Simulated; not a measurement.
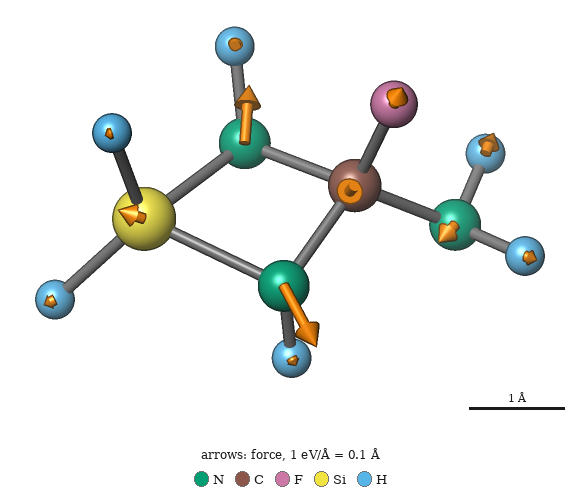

Starting geometry of CH$_{6}$FN$_{3}$Si (coarse preliminary run) with the computed forces as orange arrows. The picture is a ball-and-stick view, seen at a tilt.

The start comes from a force field.

Method: RKS PBE-D4/def2-SVP.

The input:
```yaml
crystal:
  periodic: [false, false, false]
  atoms:
    - {symbol: N, position_ang: [-0.263000, -1.718700, 0.621000]}
    - {symbol: C, position_ang: [0.020800, -0.300900, 0.555000]}
    - {symbol: F, position_ang: [0.469200, 0.180900, 1.694600]}
    - {symbol: N, position_ang: [-1.001500, 0.447300, -0.017300]}
    - {symbol: Si, position_ang: [-0.025600, 1.363300, -0.975900]}
    - {symbol: N, position_ang: [0.862400, -0.004700, -0.587600]}
    - {symbol: H, position_ang: [0.548900, -2.227600, 0.772500]}
    - {symbol: H, position_ang: [-0.875800, -1.828900, 1.401600]}
    - {symbol: H, position_ang: [-1.519200, -0.182300, -0.619900]}
    - {symbol: H, position_ang: [0.518900, 2.533800, -0.211100]}
    - {symbol: H, position_ang: [-0.453000, 1.402700, -2.349900]}
    - {symbol: H, position_ang: [1.794700, 0.280000, -0.249100]}
basis:
  gaussian: {orbitals: def2-SVP}
hamiltonian: {xc: pbe, dispersion: d4}
relax: {f_tol: 0.03, max_steps: 200}
```

Command:
```bash
dft run in.yaml --threads 4 --pin off --events-out ev --progress --plain --max-ram 10444MiB
```

Q: What follows when this structure is relaxed?

A: It isn't relaxed: the largest force vector, on N4, is 8.54 eV/Å. The final displacements have little in common with the starting forces (cosine between the two patterns 0.20). The energy falls by 2.147 eV in 8 accepted moves (9 points after the start). The largest force component goes from 8 to 0.02 eV/Å. The line search rejected the trial step at point 4 of the run, counted from 0. H9 moves most after the best rigid fit: 0.78 Å. By element the largest moves are H 0.78 Å, N 0.37 Å, F 0.32 Å, Si 0.09 Å, C 0.02 Å. Near-neighbour distances that change, for instance: N4–Si5 1.646 → 1.763 Å, C2–F3 1.316 → 1.429 Å, Si5–N6 1.677 → 1.765 Å, Si5–H11 1.439 → 1.504 Å. Bond angles that change, for instance: Si5–N4–H9 107.6° → 128.3°, Si5–N6–H12 109.2° → 129.9°, H10–Si5–H11 125.0° → 108.0°. The run took 18 s on 4 threads of Arm Neoverse V1 (shared host).
